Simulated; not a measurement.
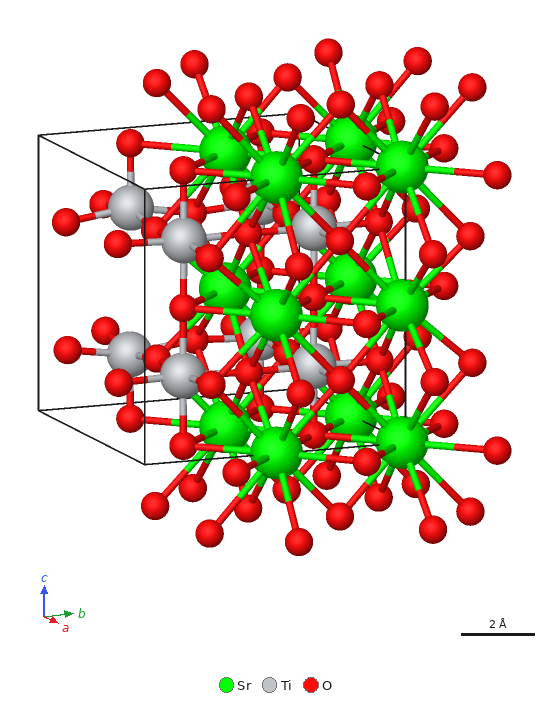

The input geometry (ball-and-stick view of the cell of the calculation, seen slightly off an axis; bonded neighbours outside the cell are drawn too). An atom can appear more than once, as a periodic image.

**Single-point calculation of Sr$_{8}$Ti$_{8}$O$_{23}$ (charge +2) (part 1 of 2)**

The run: single-point calculation of Sr$_{8}$Ti$_{8}$O$_{23}$ (defect cell, 39 atoms in the cell, total charge +2). Method and program: DFT, HSE06, PAW, plane waves (unnamed code).

Figures and captions count atoms from 1; the log counts them from 0 in places.

The input
```yaml
crystal:
  lattice:
    - [7.782821, 0.000000, 0.000000]
    - [0.000000, 7.782821, 0.000000]
    - [0.000000, 0.000000, 7.782821]
  atoms:
    - { symbol: Sr, position: [0.991213, 0.991249, 0.999722] }
    - { symbol: Sr, position: [0.991753, 0.991567, 0.497290] }
    - { symbol: Sr, position: [0.991911, 0.509074, 0.000185] }
    - { symbol: Sr, position: [0.991945, 0.508703, 0.499891] }
    - { symbol: Sr, position: [0.508849, 0.992072, 0.000127] }
    - { symbol: Sr, position: [0.509341, 0.991384, 0.500139] }
    - { symbol: Sr, position: [0.509593, 0.509597, 0.000495] }
    - { symbol: Sr, position: [0.508878, 0.508778, 0.502519] }
    - { symbol: Ti, position: [0.248356, 0.249071, 0.233355] }
    - { symbol: Ti, position: [0.251655, 0.252099, 0.766139] }
    - { symbol: Ti, position: [0.250349, 0.747078, 0.254248] }
    - { symbol: Ti, position: [0.250963, 0.754470, 0.746487] }
    - { symbol: Ti, position: [0.746183, 0.249921, 0.253929] }
    - { symbol: Ti, position: [0.754260, 0.250358, 0.746186] }
    - { symbol: Ti, position: [0.749765, 0.749344, 0.249430] }
    - { symbol: Ti, position: [0.751622, 0.750874, 0.750292] }
    - { symbol: O, position: [0.248465, 0.251108, 0.999738] }
    - { symbol: O, position: [0.250504, 0.749672, 0.999549] }
    - { symbol: O, position: [0.249775, 0.750610, 0.499602] }
    - { symbol: O, position: [0.751497, 0.249748, 0.999948] }
    - { symbol: O, position: [0.749341, 0.250476, 0.499898] }
    - { symbol: O, position: [0.749895, 0.750424, 0.999904] }
    - { symbol: O, position: [0.750532, 0.749792, 0.499850] }
    - { symbol: O, position: [0.009509, 0.252581, 0.271596] }
    - { symbol: O, position: [0.005004, 0.246993, 0.731065] }
    - { symbol: O, position: [0.001716, 0.751277, 0.247657] }
    - { symbol: O, position: [0.999771, 0.748753, 0.752231] }
    - { symbol: O, position: [0.495769, 0.252219, 0.266354] }
    - { symbol: O, position: [0.491354, 0.247082, 0.730690] }
    - { symbol: O, position: [0.500844, 0.751291, 0.248049] }
    - { symbol: O, position: [0.498852, 0.748607, 0.751149] }
    - { symbol: O, position: [0.253413, 0.008766, 0.268945] }
    - { symbol: O, position: [0.247857, 0.004667, 0.732388] }
    - { symbol: O, position: [0.253364, 0.495097, 0.267893] }
    - { symbol: O, position: [0.247341, 0.490936, 0.728212] }
    - { symbol: O, position: [0.751907, 0.001383, 0.248500] }
    - { symbol: O, position: [0.748926, 0.999559, 0.751650] }
    - { symbol: O, position: [0.751782, 0.500476, 0.247508] }
    - { symbol: O, position: [0.749143, 0.498689, 0.752011] }
  symmetry: { detect: false }
kpoints:
  mp_grid: { grid: [1, 1, 1], shift: [0.25, 0.25, 0.25] }
hamiltonian:
  xc: hse06
total_charge: 2
scf:
  occupations: { method: fermi_dirac, width: 0.01 }
output:
  forces: true
  eigenvalues: true
  populations: true
  charged_corrections: { epsilon: 300 }
  eigenstates: { kpoints: [[0.25, 0.25, 0.25]], e_range: [-6.0, 6.0], localisation: true }
```

Run on 1 × NVIDIA H100 80GB HBM3, 4 threads of AMD EPYC, 45 GiB of memory available, shared host.

Command:
```bash
dft run in.yaml --threads 4 --pin off --max-ram 42750MiB --runs-dir r --events-out ev --progress --plain --backend cuda --devices 0, --max-vram 37GiB
```

Log
```
Pseudopotentials: kind: paw
Functional definition: HSE06
  parameter a = 0.25
  parameter omega = 0.11/bohr
  exchange = pbe_x - a*pbe_x_sr(omega) + a*exact_x_sr(omega)
  correlation = pbe_c
Crystal: 39 atoms, lattice volume = 471.423 Å³
Basis set: ecut = 420 eV, 9171 PW (Γ), exchange–correlation on 108×108×108 points (8 copies of the dense FFT grid, shifted against one another)
Bands: 195, of which v1, the nominal top of the filled ones, is band 156 counted from 1 (155 counted from 0)
Symmetry: 1 space group operations
k-points: 1
Non-local potential: Sr, projectors of the file, l = 0: 3, l = 1: 2, l = 2: 2
Non-local potential: Ti, projectors of the file, l = 0: 3, l = 1: 2, l = 2: 3, l = 3: 1
Non-local potential: O, projectors of the file, l = 0: 2, l = 1: 2, l = 2: 1
PAW form: soft (Blöchl's): semilocal exchange-correlation on the pseudo side does not see the compensation charge
PAW frozen core: Sr, regenerated for the run's functional, and the local potential with it (the file was generated under x = pbe(κ = 0.804, μ = 0.2195149727645171), c = pbe(β = 0.06672455060314922))
PAW frozen core: Ti, regenerated for the run's functional, and the local potential with it (the file was generated under x = pbe(κ = 0.804, μ = 0.2195149727645171), c = pbe(β = 0.06672455060314922))
PAW frozen core: O, regenerated for the run's functional, and the local potential with it (the file was generated under x = pbe(κ = 0.804, μ = 0.2195149727645171), c = pbe(β = 0.06672455060314922))
PAW one-centre angular grid: Sr, 110 points (default); XC on 64 Gauss nodes
PAW one-centre angular grid: Ti, 590 points (default); XC on 64 Gauss nodes
PAW one-centre angular grid: O, 110 points (default); XC on 96 Gauss nodes
Initial density: superposition of atomic densities (neutral atoms scaled as one to the charged cell's electrons: chi_scale 0, normalization atom), corrected by the library's trained network
Initial wavefunctions: pseudopotential atomic-orbital guess
Functional: x = pbe(κ = 0.804, μ = 0.2195149727645171), c = pbe(β = 0.06672455060314922), warm-up for x = pbe(κ = 0.804, μ = 0.2195149727645171) + 0.25 (exact − pbe) at short range (hse, ω = 0.20786987370883472 Å⁻¹), c = pbe(β = 0.06672455060314922); HSE06 as pw.x's `hse` composes it (authors' and Libxc's form: `xc: wpbeh`)
SCF iter   1: F=—  HF=-61490.134795 eV  |F-HF|=—  |Δ(HF+E_count)|=         —  Δρ=1.15e-2  dr2=6.89e-1  ethr=1.77e-3  ⟨swp⟩=12.0  Hψ=871  notcnv=0
preconditioner: auto → none  [insulator: Δε(μ)=2.573 eV  Ē_g=11.986 eV  σ=0.010 eV  W_gap=1.00  n_scr=122 (ndim 8)  ℏωp=26.0 eV  f_vac=0.000  D(μ)=0.00/eV (n_scr^D=0)]
iter 2 solved again at ethr=2.03e-5 eV; its pass at ethr=2.21e-4 eV (dr2=6.34e-2 eV) is discarded
SCF iter   2: F=—  HF=-61489.970200 eV  |F-HF|=—  |Δ(HF+E_count)|=   1.65e-1  Δρ=3.91e-3  dr2=6.44e-2  ethr=2.03e-5  ⟨swp⟩=5.0  Hψ=966  notcnv=0
SCF iter   3: F=—  HF=-61489.965002 eV  |F-HF|=—  |Δ(HF+E_count)|=   5.20e-3  Δρ=1.50e-3  dr2=9.90e-3  ethr=2.03e-5  ⟨swp⟩=8.0  Hψ=500  notcnv=0
SCF iter   4: F=-61489.967528 eV  HF=-61489.967587 eV  |F-HF|=5.81e-5  |Δ(HF+E_count)|=   2.58e-3  Δρ=3.07e-4  dr2=4.93e-4  ethr=3.17e-6  ⟨swp⟩=8.0  Hψ=524  notcnv=0  defer=3
SCF 1 stopped early in 4 iterations: F = -61489.967528 eV  dr2 = 4.93e-4
  greatest PAW one-centre occupation: 0.999 electrons in one spin orbital (limit 2), on the Ti atom at site 14 (counted from 0), in its partial waves of l = 0
Initial density: handed on by an earlier stage of this run
Initial wavefunctions: those handed on with the density
Functional: x = pbe(κ = 0.804, μ = 0.2195149727645171) + 0.25 (exact − pbe) at short range (hse, ω = 0.20786987370883472 Å⁻¹), c = pbe(β = 0.06672455060314922); HSE06 as pw.x's `hse` composes it (authors' and Libxc's form: `xc: wpbeh`)
Exchange kernel: α = 0.2500, screened, ω = 0.2079 Å⁻¹, Wigner–Seitz truncation, v(0) = 760.8953 eV·Å³, q-mesh 1×1×1, nearest image of the exchange supercell L = 7.78 Å, pair-density grid 40×40×40, without the augmentation charges, whose exchange is taken in its separable form (sized by the pseudopotential files, 54×54×54 at the most)
Frozen-core exchange: fock
SCF iter   1: F=—  HF=-61505.191024 eV  |F-HF|=—  |Δ(HF+E_count)|=         —  Δρ=2.70e-2  dr2=5.13e0  ethr=1.58e-6  ⟨swp⟩=17.0  Hψ=1065  notcnv=0
preconditioner: auto → none  [insulator: Δε(μ)=4.751 eV  Ē_g=14.923 eV  σ=0.010 eV  W_gap=1.00  n_scr=122 (ndim 8)  ℏωp=26.0 eV  f_vac=0.009  D(μ)=0.00/eV (n_scr^D=0)]
SCF iter   2: F=—  HF=-61504.702487 eV  |F-HF|=—  |Δ(HF+E_count)|=   4.89e-1  Δρ=2.89e-2  dr2=4.21e0  ethr=1.58e-6  ⟨swp⟩=12.0  Hψ=1065  notcnv=0
SCF iter   3: F=—  HF=-61503.859034 eV  |F-HF|=—  |Δ(HF+E_count)|=   8.43e-1  Δρ=4.08e-3  dr2=1.05e-1  ethr=1.58e-6  ⟨swp⟩=7.0  Hψ=936  notcnv=0
SCF iter   4: F=—  HF=-61504.058412 eV  |F-HF|=—  |Δ(HF+E_count)|=   1.99e-1  Δρ=3.20e-3  dr2=6.65e-2  ethr=1.58e-6  ⟨swp⟩=6.0  Hψ=762  notcnv=0
SCF iter   5: F=—  HF=-61504.042906 eV  |F-HF|=—  |Δ(HF+E_count)|=   1.55e-2  Δρ=1.09e-3  dr2=5.19e-3  ethr=1.58e-6  ⟨swp⟩=6.0  Hψ=711  notcnv=0
SCF iter   6: F=—  HF=-61504.044646 eV  |F-HF|=—  |Δ(HF+E_count)|=   1.74e-3  Δρ=7.54e-4  dr2=1.58e-3  ethr=1.58e-6  ⟨swp⟩=5.0  Hψ=547  notcnv=0
SCF iter   7: F=—  HF=-61504.044285 eV  |F-HF|=—  |Δ(HF+E_count)|=   3.61e-4  Δρ=2.65e-4  dr2=2.76e-4  ethr=4.93e-7  ⟨swp⟩=4.0  Hψ=436  notcnv=0
SCF iter   8: F=-61504.044237 eV  HF=-61504.044242 eV  |F-HF|=4.93e-6  |Δ(HF+E_count)|=   4.35e-5  Δρ=4.42e-5  dr2=5.00e-5  ethr=7.47e-8  ⟨swp⟩=4.0  Hψ=398  notcnv=0
SCF 2 stopped early in 8 iterations: F = -61504.044237 eV  dr2 = 5.00e-5
  Residual-converged pass: ⟨swp⟩=5.0  Hψ=621  notcnv=0  max |occ|·‖R‖ = 6.1e-6 eV (tolerance 6.7e-6 eV)  dr2=5.02e-5  dr2_onsite=7.26e-7  max |Δocc| = 0.0e0
  greatest PAW one-centre occupation: 1.000 electrons in one spin orbital (limit 2), on the Ti atom at site 14 (counted from 0), in its partial waves of l = 0
hybrid outer 1: dexx = +2.279e-1 eV, tail = 4.12e-4 eV
SCF iter   1: F=—  HF=-61504.039737 eV  |F-HF|=—  |Δ(HF+E_count)|=         —  Δρ=1.64e-4  dr2=1.57e-4  ethr=6.61e-7  ⟨swp⟩=5.0  Hψ=460  notcnv=0
preconditioner: auto → none  [insulator: Δε(μ)=4.129 eV  Ē_g=14.253 eV  σ=0.010 eV  W_gap=1.00  n_scr=122 (ndim 8)  ℏωp=26.0 eV  f_vac=0.011  D(μ)=0.00/eV (n_scr^D=0)]
SCF iter   2: F=—  HF=-61504.039705 eV  |F-HF|=—  |Δ(HF+E_count)|=   3.14e-5  Δρ=4.87e-5  dr2=1.09e-5  ethr=4.70e-8  ⟨swp⟩=3.0  Hψ=413  notcnv=0
SCF iter   3: F=—  HF=-61504.039712 eV  |F-HF|=—  |Δ(HF+E_count)|=   6.32e-6  Δρ=3.00e-5  dr2=4.12e-6  ethr=2.94e-9  ⟨swp⟩=6.0  Hψ=464  notcnv=0
SCF iter   4: F=—  HF=-61504.039711 eV  |F-HF|=—  |Δ(HF+E_count)|=   7.40e-7  Δρ=1.04e-5  dr2=3.75e-7  ethr=1.13e-9  ⟨swp⟩=3.0  Hψ=410  notcnv=0
SCF iter   5: F=—  HF=-61504.039712 eV  |F-HF|=—  |Δ(HF+E_count)|=   5.73e-7  Δρ=8.66e-6  dr2=3.90e-7  ethr=8.65e-11  ⟨swp⟩=6.0  Hψ=587  notcnv=0
SCF iter   6: F=-61504.039711 eV  HF=-61504.039711 eV  |F-HF|=2.61e-8  |Δ(HF+E_count)|=   8.06e-8  Δρ=2.18e-6  dr2=2.86e-8  ethr=8.65e-11  ⟨swp⟩=4.0  Hψ=432  notcnv=0
SCF 3 converged in 6 iterations: F = -61504.039711 eV  dr2 = 2.86e-8
  Residual-converged pass: ⟨swp⟩=4.0  Hψ=496  notcnv=0  max |occ|·‖R‖ = 1.6e-6 eV (tolerance 2.0e-6 eV)  dr2=2.96e-8  dr2_onsite=1.46e-9  max |Δocc| = 0.0e0
hybrid outer 2: dexx = +9.378e-6 eV, tail = 1.18e-7 eV, Δε = 6.61e-3 eV (about 1.33e-4 eV left of the loop's levels), ΔF = 1.59e-2 eV/Å (tail 1.37e-3)
SCF iter   1: F=—  HF=-61504.039712 eV  |F-HF|=—  |Δ(HF+E_count)|=         —  Δρ=2.77e-6  dr2=4.45e-8  ethr=1.89e-10  ⟨swp⟩=10.0  Hψ=504  notcnv=0
preconditioner: auto → none  [insulator: Δε(μ)=4.130 eV  Ē_g=14.252 eV  σ=0.010 eV  W_gap=1.00  n_scr=122 (ndim 8)  ℏωp=26.0 eV  f_vac=0.011  D(μ)=0.00/eV (n_scr^D=0)]
SCF iter   2: F=—  HF=-61504.039712 eV  |F-HF|=—  |Δ(HF+E_count)|=   9.60e-9  Δρ=1.61e-6  dr2=1.52e-8  ethr=1.40e-11  ⟨swp⟩=3.0  Hψ=422  notcnv=0
SCF iter   3: F=-61504.039712 eV  HF=-61504.039712 eV  |F-HF|=1.75e-10  |Δ(HF+E_count)|=   2.92e-9  Δρ=5.99e-7  dr2=1.06e-9  ethr=4.58e-12  ⟨swp⟩=3.0  Hψ=396  notcnv=0
SCF 4 converged in 3 iterations: F = -61504.039712 eV  dr2 = 1.06e-9
  Residual-converged pass: ⟨swp⟩=3.0  Hψ=368  notcnv=0  max |occ|·‖R‖ = 1.7e-6 eV (tolerance 1.9e-6 eV)  dr2=1.07e-9  dr2_onsite=1.93e-10  max |Δocc| = 0.0e0
```

Cost: the HSE06 single point behind this (39 atoms in its input) took 8.2 s on one NVIDIA H100 GPU, with 4 threads of AMD EPYC 7R13. The machine was shared with other jobs. The unnamed code was a development build.
